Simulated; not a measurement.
# Au/1 ML Cr on Au(001), 2 substrate layers: parallel and opposed starts, part 2 of 2

Does Au/1 ML Cr on Au(001), 2 substrate layers prefer parallel or opposed moments?

Plane-wave spin-polarised DFT; first run at PBE; each input names its own settings.

So far, largest site moment (μB): step 4 (run 1 (ferro +)) 3.36.

**5. Start 2: antiferro q=(1/2,1/2,0) +−**

Level of this step: PBE; plane-wave spin-polarised DFT, collinear, PAW, self-consistent single point; PAW set soft_1.

Wavevectors q are in fractions of the reciprocal vectors of the first cell as typed.

Opposed moments come next; the k mesh has the same density, so that energies compare.

This order needs a doubled cell of 8 atoms.

input.yaml

```yaml
crystal:
  lattice:
    - [5.75585, 0.0, 0.0]
    - [2.877925, 2.877925, 0.0]
    - [0.0, 0.0, 19.6414]
  atoms:
    - { symbol: Au, position: [0.0, 0.0, 0.34713241] }
    - { symbol: Au, position: [0.5, 0.0, 0.34713241] }
    - { symbol: Au, position: [0.0, 0.5, 0.45866255] }
    - { symbol: Au, position: [0.5, 0.5, 0.45866255] }
    - { symbol: Cr, position: [0.0, 0.0, 0.55537481], spin: 2.5 }
    - { symbol: Cr, position: [0.5, 0.0, 0.55537481], spin: -2.5 }
    - { symbol: Au, position: [0.0, 0.5, 0.65063221] }
    - { symbol: Au, position: [0.5, 0.5, 0.65063221] }
magnetization:
  spin_polarized: true
kpoints:
  mp_grid: { grid: [6, 12, 1] }
hamiltonian:
  xc: pbe
  pseudopotentials: { kind: paw, paw: { folder: soft_1 } }
scf:
  occupations: { method: fermi_dirac, width: 0.1 }
  lower_state_search: "off"
checkpoint:
  write: ground.run
  compress: false
  write_wavefunctions: false
  write_every: 100000
output:
  write_density: true
  write_potential: true
  elf: true
  volumetric_format: npy
```

On the command line:

```bash
$ dft run input.yaml --threads 4 --pin off --max-ram 8192MiB --backend cpu --events-out ev --progress --plain --runs-dir out
```

Numbers of over 12 decimals in the logs are rounded to 6 here.

Log:

```text
[...]
Crystal: 8 atoms, lattice volume = 325.358 Å³
Basis set: ecut = 420 eV, 6393 PW (Γ)
Bands: 89, of which v1, the nominal top of the filled ones, is band 71 counted from 1 (70 counted from 0)
Symmetry: 8 space group operations
[...]
k-points: 16 of 72
[...]
Starting moments: Σ|m| = 5 μB on 2 of 8 sites
Starting magnetic order: antiferromagnet; a translation exchanges its spin sublattices: spin-degenerate at every k-point
[...]
SCF iter   1: F=—  HF=-85664.244205 eV  |F-HF|=—  |Δ(HF+E_count)|=         —  Δρ=3.58e-2 (↑3.58e-2 ↓3.58e-2)  dr2=1.55e1  dr2_m=4.75e-1  M=0.000 μB ∫|m|=5.034 μB  β_m=1.00  ethr=3.10e-3  ⟨swp⟩=6.6  Hψ=5713  notcnv=0  defer=20
[...]
SCF iter  13: F=-85661.079758 eV  HF=-85661.079758 eV  |F-HF|=1.73e-9  |Δ(HF+E_count)|=   6.27e-7  Δρ=1.55e-6 (↑1.55e-6 ↓1.55e-6)  dr2=1.16e-8  dr2_m=6.03e-9  M=0.000 μB ∫|m|=7.381 μB  ethr=7.04e-11  ⟨swp⟩=14.0  Hψ=4865  notcnv=0
SCF 1 converged in 13 iterations: F = -85661.079758 eV  dr2 = 1.16e-8
[...]
WARN: The output density's exchange-correlation potential varies sharply where the density is thin. Do not read a vacuum level from v_tot or v_xc, or from such a field of the output density. On a cell that repeats whose density bears no net charge and no dipole along the vacuum's axis use v_es (v_loc + v_h of the components); under efield.dipole_correction with no amplitude use v_es + v_field, which holds any externa [...]
SCF converged after 13 iterations
Magnetization: 0.0000 μB (71.0000 up, 71.0000 down)
Absolute magnetization: 7.4082 μB (∫|ρ↑−ρ↓|, with the PAW one-centre terms)
[...]
Per-site moments (μB) at R_I (Å): [(-0.014814, 1.1871440625), (0.014814, 1.1871440625), (5.518924231535424e-17, 1.148320), (-2.677856943308538e-17, 1.148320), (3.318119, 1.140309), (-3.318119, 1.140309), (-1.1305009933824245e-16, 1.140309), (1.3563472409934107e-17, 1.140309)]
Free energy (F): -85661.079758 eV
[...]
Internal energy: -85660.968209 eV  (E = F + TS)
E sigma→0 (E₀):  -85661.023984 eV
Entropy (-TS):   -0.111549 eV (-13.944 meV/atom)
Fermi energy:    5.056747 eV
[...]
--- Band table (eV; the first three rows and the last of 32) ---
  k-point 0 ↑: bands = [... 67 lower, 4.0744, 4.2424, 4.2424, 4.9689, 6.5247, 6.6782, 6.6782, 6.8183, ... 14 higher]
  k-point 1 ↑: bands = [... 67 lower, 3.9076, 4.2418, 4.2708, 5.1619, 6.2536, 6.4372, 6.5962, 6.7629, ... 14 higher]
  k-point 2 ↑: bands = [... 67 lower, 3.9202, 4.2431, 4.2550, 5.5654, 5.9603, 5.9820, 6.1862, 6.4130, ... 14 higher]
  k-point 15 ↓: bands = [... 67 lower, 3.7936, 3.9044, 4.0423, 4.6255, 4.8749, 5.3712, 6.5070, 6.5803, ... 14 higher]
```

The job ended after 34 s (4 threads of Arm Neoverse N1, shared host; peak memory 1.5 GiB; 2.1 min of CPU time).

Site moment by atom:

```csv
atom,site moment (μB)
Au1,-0.01
Au2,0.01
Au3,0.00
Au4,0.00
Cr5,3.32
Cr6,-3.32
Au7,0.00
Au8,0.00
```

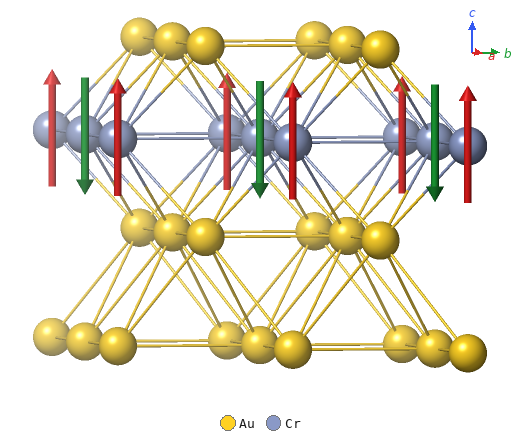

Site moment as arrows, the longest 3.32 μB. Up and down stand for the sign. Arrows give size and sign along the axis of quantisation, drawn up and down the page. The two directions have two colours. 1×2×1 cells are drawn. Some periodic images of atoms are drawn too.

The run ends antiferromagnetic, with moments up to 3.32 μB, 95.9 meV an atom below the first run in free energy.

**6. Run 3 (antiferro q=(0,1/2,0) +−)**

A self-consistent run from these starting moments shows which magnetic state they lead to.

This order needs a doubled cell of 8 atoms.

This run holds the same structure in another cell (a 5.756 → 2.878 Å, b 4.070 → 5.756 Å, γ 45.0 → 90.0°).

input.yaml, the sections that differ from step 5:

```yaml
crystal:
  lattice:
    - [2.877925, 0.0, 0.0]
    - [0.0, 5.75585, 0.0]
    - [0.0, 0.0, 19.6414]
  atoms:
    - { symbol: Au, position: [0.0, 0.0, 0.34713241] }
    - { symbol: Au, position: [0.0, 0.5, 0.34713241] }
    - { symbol: Au, position: [0.5, 0.25, 0.45866255] }
    - { symbol: Au, position: [0.5, 0.75, 0.45866255] }
    - { symbol: Cr, position: [0.0, 0.0, 0.55537481], spin: 2.5 }
    - { symbol: Cr, position: [0.0, 0.5, 0.55537481], spin: -2.5 }
    - { symbol: Au, position: [0.5, 0.25, 0.65063221] }
    - { symbol: Au, position: [0.5, 0.75, 0.65063221] }
kpoints:
  mp_grid: { grid: [12, 6, 1] }
# magnetization, hamiltonian, scf, checkpoint: as in step 5
# output: removed
```

Log:

```text
[...]
Crystal: 8 atoms, lattice volume = 325.358 Å³
Basis set: ecut = 420 eV, 6383 PW (Γ)
Bands: 89, of which v1, the nominal top of the filled ones, is band 71 counted from 1 (70 counted from 0)
Symmetry: 4 space group operations
[...]
k-points: 28 of 72
[...]
Starting moments: Σ|m| = 5 μB on 2 of 8 sites
[...]
Free energy (F): -85660.662151 eV
[...]
Internal energy: -85660.503352 eV  (E = F + TS)
E sigma→0 (E₀):  -85660.582752 eV
Entropy (-TS):   -0.158799 eV (-19.850 meV/atom)
Fermi energy:    4.951059 eV
[...]
[key lines of the parts left out:]
SCF converged after 14 iterations
Magnetization: 0.0000 μB (71.0000 up, 71.0000 down)
```

It took 37 s on 4 threads; peak memory 1.4 GiB; 2.4 min of CPU time.

Site moment by atom:

```csv
atom,site moment (μB)
Au1,0.02
Au2,-0.02
Au3,0.00
Au4,0.00
Cr5,3.38
Cr6,-3.38
Au7,0.00
Au8,0.00
```

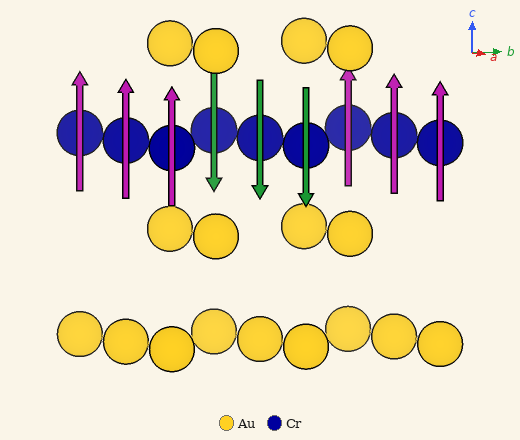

Site moment as arrows, the longest 3.38 μB. Up and down stand for the sign. Arrows give size and sign along the axis of quantisation, drawn up and down the page. The two directions have two colours. 2×1×1 cells are drawn. Some periodic images of atoms are drawn too.

The run ends antiferromagnetic, with moments up to 3.38 μB, 43.7 meV an atom below the first run in free energy.

**7. Ranking**

Lowest of the starts tried; no proof of the ground state. The states reached:

```csv
typed order,final state,order kept,energy over the lowest (meV an atom),energy (meV a magnetic atom),largest moment (μB),net moment (μB a cell),atoms
"antiferro q=(1/2,1/2,0) +-",antiferromagnetic,yes,0,0,3.318,0,8
"antiferro q=(0,1/2,0) +-",antiferromagnetic,yes,52.2,208.8,3.377,0,8
ferro +,ferromagnetic,yes,95.87,383.5,3.358,3.815,4
```

**8. Check by the couplings**

Couplings from a run on the lowest state (constrained moments), the nearest shells, then any above a tenth of the largest J:

```csv
pair,distance (Å),mean J (meV),range within the shell (meV)
Cr–Cr,2.88,-47.1,0
Cr–Cr,4.07,0.596,0
Cr–Cr,5.76,4.59,0
Cr–Cr,6.44,0.370,0
Cr–Cr,8.14,-0.521,0
```

With E = −Σ J e·e over ordered pairs, summed pair by pair out to 8.63 Å, the orders cost (meV a magnetic atom):

```csv
typed order,self-consistent,from the couplings
"antiferro q=(1/2,1/2,0) +-",0.0,0.0
"antiferro q=(0,1/2,0) +-",208.8,191.0
ferro +,383.5,372.5
```

**9. Outcome**

```
lowest state found                : antiferromagnetic (typed antiferro q=(1/2,1/2,0) +−)
largest site moment in that state : 3.32 μB
net moment a cell in that state   : 0 μB
next state                        : antiferromagnetic, 209 meV a magnetic atom higher
```

Of the runs that finished, the antiferromagnetic state from the start «antiferro q=(1/2,1/2,0) +−» lies lowest, with moments up to 3.32 μB, 209 meV a magnetic atom below the next, another antiferromagnetic state. The moments on Cr change by no more than 2 % between the orders, so they keep their size. The couplings rank the orders as the self-consistent runs do; the largest miss is 17.8 meV, on an order at 209 meV.

What this leaves open: Only free energies at a smearing of 0.1 eV are compared; with states at the Fermi level the differences shift at zero width. Only 3 distinct end states were reached, which is no proof of the ground state: further patterns and wavevectors are not in the ranking. The program's own search for lower states was off in the run that this rests on.

[Logs and program files are shortened in this print: banners, set-up blocks, solver, clock and traceback lines can be left out without a mark of their own.]

[Logs are printed without paths, hosts, clocks, repeated set-up lines and the standing remarks that a program may print on its own settings, such as how far it seeks lower states.]

[Hosts, paths, dates, database ids (printed as entryN), source tags and the programs' standing remarks are cut or masked in the printed files.]

[Where a cell is said to come from a database of computed structures, the database is the Materials Project.]
